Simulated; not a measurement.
**Simulated STM of Ta(110)-(2x2)-La surface alloy**

Wanted: filled- and empty-state images of Ta(110)-(2x2)-La surface alloy.

Main program and level: unnamed code; plane-wave DFT, PBE, built-in PAW, in the first sound run; inputs show where later runs differ.

### Step 1. The structure

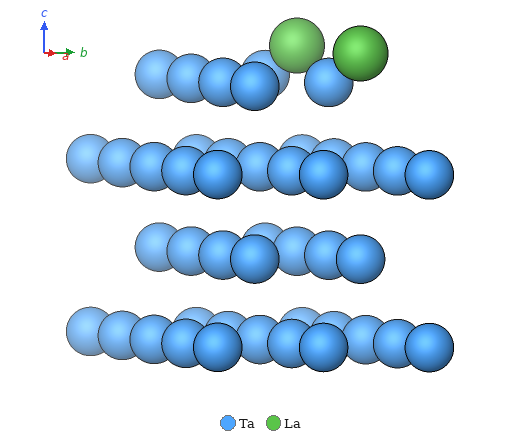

The cell as given, from the side, with the c axis up (tantalum blue, lanthanum green). 2×1×1 cells are drawn. Some periodic images of atoms are drawn too.

The cell holds 16 atoms: 15 Ta and 1 La. Its edges and angles: a = 5.733 Å, b = 5.733 Å, c = 24.914 Å, α = 90.0°, β = 90.0°, γ = 70.5°. Vacuum lies along c.

### Step 2. Relaxing the slab

The structure is relaxed first, because levels and dipoles at a surface follow the positions of the outer atoms.

Input file input.yaml:

```yaml
crystal:
  lattice:
    - [5.7330881731, 0.0, 0.0]
    - [1.911029391, 5.4052073657, 0.0]
    - [0.0, 0.0, 24.9135703372]
  atoms:
    - { symbol: Ta, position: [0.0, 0.0, 0.3411795212] }
    - { symbol: Ta, position: [0.0, 0.5, 0.3411795212] }
    - { symbol: Ta, position: [0.5, 0.0, 0.3411795212] }
    - { symbol: Ta, position: [0.5, 0.5, 0.3411795212] }
    - { symbol: Ta, position: [0.25, 0.25, 0.435125247] }
    - { symbol: Ta, position: [0.25, 0.75, 0.435125247] }
    - { symbol: Ta, position: [0.75, 0.25, 0.435125247] }
    - { symbol: Ta, position: [0.75, 0.75, 0.435125247] }
    - { symbol: Ta, position: [0.0, 0.0, 0.5290709727] }
    - { symbol: Ta, position: [0.0, 0.5, 0.5290709727] }
    - { symbol: Ta, position: [0.5, 0.0, 0.5290709727] }
    - { symbol: Ta, position: [0.5, 0.5, 0.5290709727] }
    - { symbol: Ta, position: [0.25, 0.25, 0.6230166984] }
    - { symbol: Ta, position: [0.25, 0.75, 0.6230166984] }
    - { symbol: Ta, position: [0.75, 0.25, 0.6230166984] }
    - { symbol: La, position: [0.75, 0.75, 0.6588204788] }
kpoints:
  mp_grid: { grid: [5, 5, 1] }
hamiltonian:
  xc: pbe
scf:
  occupations: { method: fermi_dirac, width: 0.1 }
  convergence: { dr2_threshold: 1.0e-08 }
efield:
  axis: 3
  dipole_correction: true
  ramp_position: 0.97
  ramp_width: 0.06
relax:
  f_tol: 0.015
  max_steps: 90
  constraints: [{ sites: [0, 1, 2, 3, 4, 5, 6, 7] }]
output:
  write_potential: true
  write_density: true
  volumetric_format: npy
```

Run with:

```
$ dft run input.yaml --threads 4 --pin off --max-ram 12288MiB --backend cpu --events-out ev --progress --plain --runs-dir out
```

Numbers of over 12 decimals in the logs are rounded to 6 here.

The log of the run:

```text
Engine: dft, x86_64-unknown-linux-gnu
Pseudopotentials: kind: paw
Pseudopotential: Ta, paw, valence charge 13, recommended cutoff 420 eV (normal), Ta.paw
Pseudopotential: La, paw, valence charge 11, recommended cutoff 420 eV (normal), La.paw
Functional definition: PBE
  parameter kappa = 0.804
  parameter beta = 0.066725
  exchange = pbe_x(kappa = kappa, mu = beta*pi^2/3)
  correlation = pbe_c(beta = beta)
Crystal: 16 atoms, lattice volume = 772.035 Å³
Basis set: ecut = 420 eV, 15131 PW (Γ), exchange–correlation on 80×80×360 points (8 copies of the dense FFT grid, shifted against one another)
Bands: 124, of which v1, the nominal top of the filled ones, is band 103 counted from 1 (102 counted from 0)
Symmetry: 4 space group operations
Space group: Cmm2 (ITA 35), of the structure as read, at distance tolerance 9.2e-5 Å
k-points: 9 of 25
Non-local potential: Ta, projectors of the file, l = 0: 3, l = 1: 2, l = 2: 2, l = 3: 1
Non-local potential: La, projectors of the file, l = 0: 3, l = 1: 2, l = 2: 2, l = 3: 3
PAW form: soft (Blöchl's): semilocal exchange-correlation on the pseudo side does not see the compensation charge
PAW one-centre angular grid: Ta, 590 points (default); XC on 64 Gauss nodes
PAW one-centre angular grid: La, 590 points (default); XC on 64 Gauss nodes
Initial density: superposition of atomic densities (neutral atoms: chi_scale 0, normalization atom), corrected by the library's trained network
Initial wavefunctions: pseudopotential atomic-orbital guess
Functional: x = pbe(κ = 0.804, μ = 0.219515), c = pbe(β = 0.066725)
SCF iter   1: F=—  HF=-155225.398283 eV  |F-HF|=—  |Δ(HF+E_count)|=         —  Δρ=4.03e-3  dr2=8.93e-1  ethr=1.77e-3  p=0.218 e·Å  D=5.12e-2 V/Å  ΔV_dip=-1.28 eV  dr2_dipole=1.53e-4  V_vac-E_F(+/−)=3.67/4.95 eV  ⟨swp⟩=11.1  Hψ=5823  notcnv=0
efield: sawtooth ramp at fractional position 0.9700 (set: `efield.ramp_position`, or a place that a band, a saddle search or an elastic batch's reference lends), width 0.0600; the density the first Hamiltonian is built on has a dipole p = 0.218 e·Å; the dipole correction subtracts the counter field D = 5.12e-2 V/Å, which shifts the + side's vacuum level by -1.28 eV against the − side's; the planar-averaged density in the ramp window peaks in size at 2.2e-5 e/Å³
preconditioner: auto → LDOS  [metal: Δε(μ)=0.032 eV  Ē_g=4.408 eV  σ=0.100 eV  W_gap=0.08  n_scr=120 (ndim 8)  ℏωp=12.2 eV  f_vac=0.530  D(μ)=19.81/eV (n_scr^D=120)  β→1.0]
SCF iter   2: F=—  HF=-155225.358781 eV  |F-HF|=—  |Δ(HF+E_count)|=   3.95e-2  Δρ=1.35e-3  dr2=2.98e-2  ethr=4.33e-4  p=0.239 e·Å  D=5.60e-2 V/Å  ΔV_dip=-1.39 eV  dr2_dipole=4.30e-4  V_vac-E_F(+/−)=3.39/4.79 eV  ⟨swp⟩=3.3  Hψ=1556  notcnv=0
SCF iter   3: F=—  HF=-155225.361234 eV  |F-HF|=—  |Δ(HF+E_count)|=   2.45e-3  Δρ=3.22e-4  dr2=1.67e-3  ethr=1.44e-5  p=0.242 e·Å  D=5.68e-2 V/Å  ΔV_dip=-1.41 eV  dr2_dipole=2.13e-4  V_vac-E_F(+/−)=3.40/4.81 eV  ⟨swp⟩=2.2  Hψ=1738  notcnv=0
SCF iter   4: F=—  HF=-155225.361524 eV  |F-HF|=—  |Δ(HF+E_count)|=   2.89e-4  Δρ=1.05e-4  dr2=2.19e-4  ethr=8.10e-7  p=0.242 e·Å  D=5.68e-2 V/Å  ΔV_dip=-1.41 eV  dr2_dipole=1.24e-5  V_vac-E_F(+/−)=3.39/4.81 eV  ⟨swp⟩=2.8  Hψ=2109  notcnv=0
SCF iter   5: F=—  HF=-155225.361548 eV  |F-HF|=—  |Δ(HF+E_count)|=   2.44e-5  Δρ=3.69e-5  dr2=1.39e-5  ethr=1.07e-7  p=0.243 e·Å  D=5.70e-2 V/Å  ΔV_dip=-1.42 eV  dr2_dipole=7.09e-8  V_vac-E_F(+/−)=3.39/4.81 eV  ⟨swp⟩=2.6  Hψ=2017  notcnv=0
SCF iter   6: F=—  HF=-155225.361071 eV  |F-HF|=—  |Δ(HF+E_count)|=   4.77e-4  Δρ=9.81e-6  dr2=1.60e-6  ethr=6.73e-9  p=0.243 e·Å  D=5.70e-2 V/Å  ΔV_dip=-1.42 eV  dr2_dipole=1.28e-7  V_vac-E_F(+/−)=3.39/4.81 eV  ⟨swp⟩=2.4  Hψ=2113  notcnv=0
SCF iter   7: F=—  HF=-155225.361071 eV  |F-HF|=—  |Δ(HF+E_count)|=   7.42e-7  Δρ=3.38e-6  dr2=1.79e-7  ethr=7.75e-10  p=0.243 e·Å  D=5.70e-2 V/Å  ΔV_dip=-1.42 eV  dr2_dipole=2.75e-11  V_vac-E_F(+/−)=3.39/4.81 eV  ⟨swp⟩=2.2  Hψ=1576  notcnv=0
SCF iter   8: F=—  HF=-155225.361072 eV  |F-HF|=—  |Δ(HF+E_count)|=   8.12e-8  Δρ=9.62e-7  dr2=1.64e-8  ethr=8.70e-11  p=0.243 e·Å  D=5.70e-2 V/Å  ΔV_dip=-1.42 eV  dr2_dipole=1.61e-9  V_vac-E_F(+/−)=3.39/4.81 eV  ⟨swp⟩=3.0  Hψ=2134  notcnv=0
SCF iter   9: F=-155225.361072 eV  HF=-155225.361072 eV  |F-HF|=1.28e-9  |Δ(HF+E_count)|=   2.92e-8  Δρ=3.07e-7  dr2=1.43e-9  ethr=4.85e-12  p=0.243 e·Å  D=5.70e-2 V/Å  ΔV_dip=-1.42 eV  dr2_dipole=9.49e-12  V_vac-E_F(+/−)=3.39/4.81 eV  ⟨swp⟩=11.0  Hψ=8344  notcnv=0
SCF 1 converged in 9 iterations: F = -155225.361072 eV  dr2 = 1.43e-9
  greatest PAW one-centre occupation: 1.000 electrons in one spin orbital (limit 2), on the Ta atom at site 12 (counted from 0), in its partial waves of l = 0
relax step   1: F+E_penalty+E_count = -155225.36107159 eV  Δ(F+E_penalty+E_count) = +0.000e0 eV  max|allowed force component| = 1.091e0 eV/Å  Δτ_max = 0.0000 Å  (9 SCF iters, accepted)
Initial density: handed on by an earlier stage of this run
Initial wavefunctions: those handed on with the density
iter 1 solved again at ethr=1.50e-3 eV; its pass at ethr=3.10e-3 eV (dr2=3.10e0 eV) is discarded
SCF iter   1: F=—  HF=-155225.924668 eV  |F-HF|=—  |Δ(HF+E_count)|=         —  Δρ=8.79e-3  dr2=3.31e0  ethr=1.50e-3  p=0.243 e·Å  D=5.70e-2 V/Å  ΔV_dip=-1.42 eV  dr2_dipole=3.70e-2  V_vac-E_F(+/−)=3.39/4.81 eV  ⟨swp⟩=1.3  Hψ=3837  notcnv=0
efield: sawtooth ramp at fractional position 0.9700 (set: `efield.ramp_position`, or a place that a band, a saddle search or an elastic batch's reference lends), width 0.0600; the density the first Hamiltonian is built on has a dipole p = 0.243 e·Å; the dipole correction subtracts the counter field D = 5.70e-2 V/Å, which shifts the + side's vacuum level by -1.42 eV against the − side's; the planar-averaged density in the ramp window peaks in size at 9.0e-6 e/Å³
preconditioner: auto → LDOS  [metal: Δε(μ)=0.014 eV  Ē_g=4.470 eV  σ=0.100 eV  W_gap=0.04  n_scr=120 (ndim 8)  ℏωp=12.2 eV  f_vac=0.532  D(μ)=18.65/eV (n_scr^D=108)  β→1.0]
SCF iter   2: F=—  HF=-155225.689671 eV  |F-HF|=—  |Δ(HF+E_count)|=   2.35e-1  Δρ=5.15e-3  dr2=7.77e-1  ethr=1.50e-3  p=0.316 e·Å  D=7.40e-2 V/Å  ΔV_dip=-1.84 eV  dr2_dipole=3.24e-2  V_vac-E_F(+/−)=2.95/4.79 eV  ⟨swp⟩=5.6  Hψ=2610  notcnv=1
SCF iter   3: F=—  HF=-155225.581404 eV  |F-HF|=—  |Δ(HF+E_count)|=   1.08e-1  Δρ=1.32e-3  dr2=5.87e-2  ethr=3.77e-4  p=0.289 e·Å  D=6.79e-2 V/Å  ΔV_dip=-1.69 eV  dr2_dipole=7.55e-4  V_vac-E_F(+/−)=3.10/4.79 eV  ⟨swp⟩=3.8  Hψ=2297  notcnv=0
[...]
SCF 3 converged in 9 iterations: F = -155225.616881 eV  dr2 = 3.44e-9
relax step   3: F+E_penalty+E_count = -155225.61688052 eV  Δ(F+E_penalty+E_count) = -4.335e-2 eV  max|allowed force component| = 2.399e-1 eV/Å  Δτ_max = 0.0985 Å  (9 SCF iters, accepted)
[...]
relax step   4: F+E_penalty+E_count = -155225.63032727 eV  Δ(F+E_penalty+E_count) = -1.345e-2 eV  max|allowed force component| = 2.983e-2 eV/Å  Δτ_max = 0.0426 Å  (8 SCF iters, accepted)
SCF iter   1: F=—  HF=-155225.631220 eV  |F-HF|=—  |Δ(HF+E_count)|=         —  Δρ=3.06e-4  dr2=5.13e-3  ethr=6.64e-5  p=0.294 e·Å  D=6.90e-2 V/Å  ΔV_dip=-1.72 eV  dr2_dipole=5.61e-5  V_vac-E_F(+/−)=3.08/4.80 eV  ⟨swp⟩=1.7  Hψ=1431  notcnv=0
efield: sawtooth ramp at fractional position 0.9700 (set: `efield.ramp_position`, or a place that a band, a saddle search or an elastic batch's reference lends), width 0.0600; the density the first Hamiltonian is built on has a dipole p = 0.294 e·Å; the dipole correction subtracts the counter field D = 6.90e-2 V/Å, which shifts the + side's vacuum level by -1.72 eV against the − side's; the planar-averaged density in the ramp window peaks in size at 7.6e-6 e/Å³
preconditioner: auto → LDOS  [metal: Δε(μ)=0.042 eV  Ē_g=4.388 eV  σ=0.100 eV  W_gap=0.11  n_scr=120 (ndim 8)  ℏωp=12.2 eV  f_vac=0.532  D(μ)=19.18/eV (n_scr^D=116)  β→1.0]
SCF iter   2: F=—  HF=-155225.631037 eV  |F-HF|=—  |Δ(HF+E_count)|=   1.83e-4  Δρ=1.35e-4  dr2=4.85e-4  ethr=2.49e-6  p=0.295 e·Å  D=6.92e-2 V/Å  ΔV_dip=-1.72 eV  dr2_dipole=2.24e-5  V_vac-E_F(+/−)=3.07/4.80 eV  ⟨swp⟩=2.0  Hψ=1600  notcnv=0
SCF iter   3: F=—  HF=-155225.631013 eV  |F-HF|=—  |Δ(HF+E_count)|=   2.32e-5  Δρ=5.69e-5  dr2=1.27e-4  ethr=2.36e-7  p=0.294 e·Å  D=6.90e-2 V/Å  ΔV_dip=-1.72 eV  dr2_dipole=7.23e-6  V_vac-E_F(+/−)=3.08/4.80 eV  ⟨swp⟩=2.7  Hψ=1931  notcnv=0
SCF iter   4: F=—  HF=-155225.631000 eV  |F-HF|=—  |Δ(HF+E_count)|=   1.37e-5  Δρ=1.40e-5  dr2=6.89e-6  ethr=6.14e-8  p=0.295 e·Å  D=6.90e-2 V/Å  ΔV_dip=-1.72 eV  dr2_dipole=3.18e-7  V_vac-E_F(+/−)=3.08/4.80 eV  ⟨swp⟩=2.0  Hψ=1490  notcnv=0
SCF iter   5: F=—  HF=-155225.630528 eV  |F-HF|=—  |Δ(HF+E_count)|=   4.72e-4  Δρ=4.81e-6  dr2=5.57e-7  ethr=3.35e-9  p=0.295 e·Å  D=6.90e-2 V/Å  ΔV_dip=-1.72 eV  dr2_dipole=8.45e-9  V_vac-E_F(+/−)=3.08/4.80 eV  ⟨swp⟩=2.0  Hψ=1576  notcnv=0
SCF iter   6: F=—  HF=-155225.630528 eV  |F-HF|=—  |Δ(HF+E_count)|=   1.50e-7  Δρ=1.37e-6  dr2=2.49e-8  ethr=2.70e-10  p=0.295 e·Å  D=6.90e-2 V/Å  ΔV_dip=-1.72 eV  dr2_dipole=8.65e-10  V_vac-E_F(+/−)=3.08/4.80 eV  ⟨swp⟩=2.1  Hψ=1597  notcnv=0
SCF iter   7: F=-155225.630528 eV  HF=-155225.630528 eV  |F-HF|=2.33e-10  |Δ(HF+E_count)|=   3.89e-8  Δρ=4.16e-7  dr2=4.57e-9  ethr=4.85e-12  p=0.295 e·Å  D=6.90e-2 V/Å  ΔV_dip=-1.72 eV  dr2_dipole=1.19e-9  V_vac-E_F(+/−)=3.08/4.80 eV  ⟨swp⟩=11.2  Hψ=8656  notcnv=0
SCF 5 converged in 7 iterations: F = -155225.630528 eV  dr2 = 4.57e-9
relax step   5: F+E_penalty+E_count = -155225.63052794 eV  Δ(F+E_penalty+E_count) = -2.007e-4 eV  max|allowed force component| = 1.095e-2 eV/Å  Δτ_max = 0.0081 Å  (7 SCF iters, accepted)
NSCF: frozen V_eff on 9 k-points
the band table was solved once a step of the walk had ended and its energy, with any forces and stress, was formed, with the checks that follow a solve (5298 applications of the Hamiltonian). They found nothing against the state; the energy, forces and stress were not computed again (output.eigenvalues in the input reference)
WARN: The output density's exchange-correlation potential varies sharply where the density is thin. Do not read a vacuum level from v_tot or v_xc, or from such a field of the output density. On a cell that repeats whose density bears no net charge and no dipole along the vacuum's axis use v_es (v_loc + v_h of the components); under efield.dipole_correction with no amplitude use v_es + v_field, which holds any externa [...]
SCF converged after 7 iterations
Free energy (F): -155225.630528 eV
Harris-Foulkes:  -155225.630528 eV  (|F-HF|=2.33e-10)
Internal energy: -155224.987002 eV  (E = F + TS)
E sigma→0 (E₀):  -155225.308765 eV
Entropy (-TS):   -0.643526 eV (-40.220 meV/atom)
Fermi energy:    4.816546 eV
Dipole field:    D = 0.069015 V/Å  (p = 0.294454 e·Å, saw-weighted, corrected)
Work function:   Φ+ = 3.0784 eV   Φ− = 4.7979 eV
Levels:          The Fermi level and band energies are counted from a zero that moves with the ramp; work functions are not
--- Per-component energies (eV) ---
  E_band       = -4385.836842
  E_kinetic    = 5663.020963
  E_local      = -211469.117577  (includes V_loc(G=0)·N_el)
  E_nonlocal   = 320.020494
  E_hartree    = 103019.822124
  E_xc         = -3403.560653
  E_vxc        = -3191.437089  (∫ρ·V_xc dr)
  E_paw        = -131363.945457  (= ΣΔE_a)
  E_vpaw       = -1754.468750  (= ΣTr[D̂ρ^β])
  E_aug_tail   = 0.002150  (compensation charges beyond the density's cutoff)
  E_efield     = 0.010161  (sawtooth field / dipole correction)
  E_vefield    = 6.495709  (∫n·V_field dr)
  E_ewald      = 82008.760793
  E_smearing   = -0.643526  (= −TS)
  E_closure    = 0.000000  (closes the sum)
  Σ components = -155225.630528   (vs F -155225.630528, Δ=0.00e0)
--- Forces (eV/Å), atoms counted from 1 ---
  atom   1  Ta    -0.03371372    -0.02383920     0.43563582
  atom   2  Ta     0.01975032    -0.02793117     0.46927362
  atom   3  Ta    -0.01975032     0.02793117     0.46927362
  atom   4  Ta     0.03371372     0.02383920     0.43563582
  atom   5  Ta    -0.00000000     0.00000000    -0.32928924
  atom   6  Ta     0.00000000     0.00000000    -0.59382590
  atom   7  Ta     0.00000000     0.00000000    -0.59382590
  atom   8  Ta     0.00000000    -0.00000000    -0.29594626
  atom   9  Ta     0.00161763     0.00114384    -0.00590908
  atom  10  Ta     0.00248056    -0.00350805     0.00160346
  atom  11  Ta    -0.00248056     0.00350805     0.00160346
  atom  12  Ta    -0.00161763    -0.00114384    -0.00590908
  atom  13  Ta     0.00000000    -0.00000000     0.01095392
  atom  14  Ta     0.00000000     0.00000000    -0.00074945
  atom  15  Ta     0.00000000     0.00000000    -0.00074945
  atom  16  La     0.00000000     0.00000000     0.00227719
  max |Σ_I F_I| component: 5.25e-5 eV/Å
--- Band table (eV; the first three rows and the last of 9) ---
  k-point 0: bands = [... 99 lower, 4.9290, 5.0803, 5.0920, 5.1771, 5.3631, 5.6081, 5.8092, 5.8803, ... 17 higher]
  k-point 1: bands = [... 99 lower, 4.6831, 4.7911, 4.9318, 5.0438, 5.1701, 5.2826, 5.3826, 5.4854, ... 17 higher]
  k-point 2: bands = [... 99 lower, 4.4007, 4.4964, 4.5216, 4.5775, 4.6096, 4.6541, 4.7216, 5.0407, ... 17 higher]
  k-point 8: bands = [... 99 lower, 4.4822, 4.5948, 4.5999, 4.7036, 4.7164, 5.0637, 5.0888, 5.2331, ... 17 higher]
--- Relaxed structure (5 steps of the walk, 5 accepted, 0 SCFs on fresh bases) ---
  F+E_penalty+E_count = -155225.63052794 eV   max|allowed force component| = 1.095e-2 eV/Å
  atoms:
    - { symbol: Ta, position: [0.0, 0.0, 0.341180] }
    - { symbol: Ta, position: [0.0, 0.500000, 0.341180] }
    - { symbol: Ta, position: [0.500000, 0.0, 0.341180] }
    - { symbol: Ta, position: [0.500000, 0.5, 0.341180] }
    - { symbol: Ta, position: [0.250000, 0.25, 0.435125] }
    - { symbol: Ta, position: [0.250000, 0.75, 0.435125] }
    - { symbol: Ta, position: [0.750000, 0.25, 0.435125] }
    - { symbol: Ta, position: [0.750000, 0.750000, 0.435125] }
    - { symbol: Ta, position: [-0.00077701, -0.00077701, 0.527679] }
    - { symbol: Ta, position: [0.00278672, 0.497213, 0.531597] }
    - { symbol: Ta, position: [0.497213, 0.00278672, 0.531597] }
    - { symbol: Ta, position: [0.500777, 0.500777, 0.527679] }
    - { symbol: Ta, position: [0.250000, 0.25, 0.621478] }
    - { symbol: Ta, position: [0.250000, 0.75, 0.615091] }
    - { symbol: Ta, position: [0.750000, 0.25, 0.615091] }
    - { symbol: La, position: [0.750000, 0.750000, 0.659394] }
```

Run time: 95 s. Hardware: 4 threads of Intel Xeon Platinum 8488C (Sapphire Rapids), shared host; peak memory 2.3 GiB; 6 min of CPU time.

Relaxation path:

```tsv
step	energy less that of the first step (eV)	largest force component (eV/Å)
1	0.0000	1.0913
2	-0.2125	0.7095
3	-0.2558	0.2399
4	-0.2693	0.0298
5	-0.2695	0.0110
```

The run keeps the 4 symmetry operations that it works with, so distortions that break them were not tested.

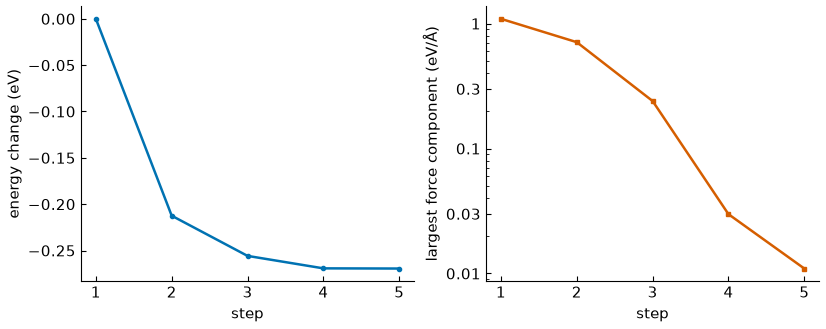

Energy and largest force along the relaxation.

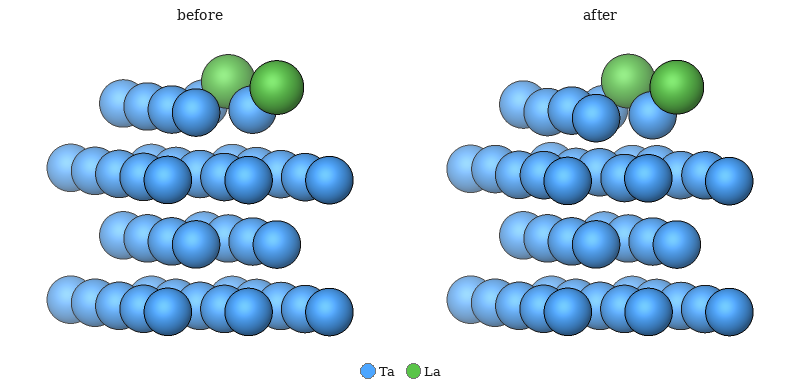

The structure before and after the relaxation, drawn at the same scale.

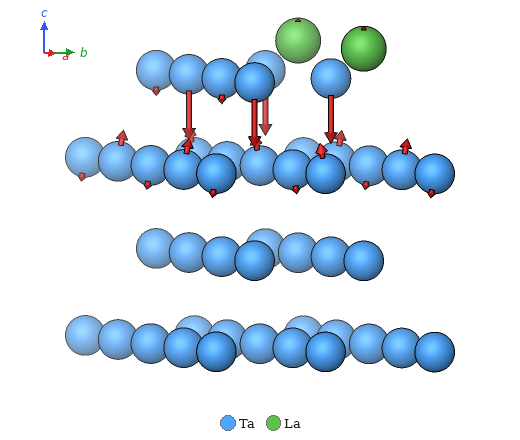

Displacements in the relaxation, exaggerated; the longest in the cell stands for 0.20 Å. 2×1×1 cells are drawn. Some periodic images of atoms are drawn too.

The atoms that moved most (Å):

```tsv
atom	dx	dy	dz	length
Ta14	0.000	0.000	-0.197	0.197
Ta15	0.000	0.000	-0.197	0.197
Ta10	0.011	-0.015	0.063	0.066
Ta11	-0.011	0.015	0.063	0.066
Ta13	0.000	0.000	-0.038	0.038
Ta9	-0.006	-0.004	-0.035	0.035
Ta12	0.006	0.004	-0.035	0.035
La16	0.000	0.000	0.014	0.014
```

Numbers from this step:

```yaml
energy_at_zero_smearing: -155225.3088 eV
work_function_upper_face: 3.078 eV
work_function_lower_face: 4.798 eV
dipole_along_the_normal: 0.2945 e·Å
step_between_the_vacuum_levels: -1.719 eV
```

The relaxation took 5 steps and lowered the energy by 0.27 eV; the largest force on the free atoms ends at 0.011 eV/Å.

The work function of the upper face is 3.08 eV.

[end of part 1 of 3]

[Logs are printed without paths, hosts, clocks, repeated set-up lines and the standing remarks that a program may print on its own settings, such as how far it seeks lower states.]

[Hosts, paths, dates, database ids (printed as entryN), source tags and the programs' standing remarks are cut or masked in the printed files.]
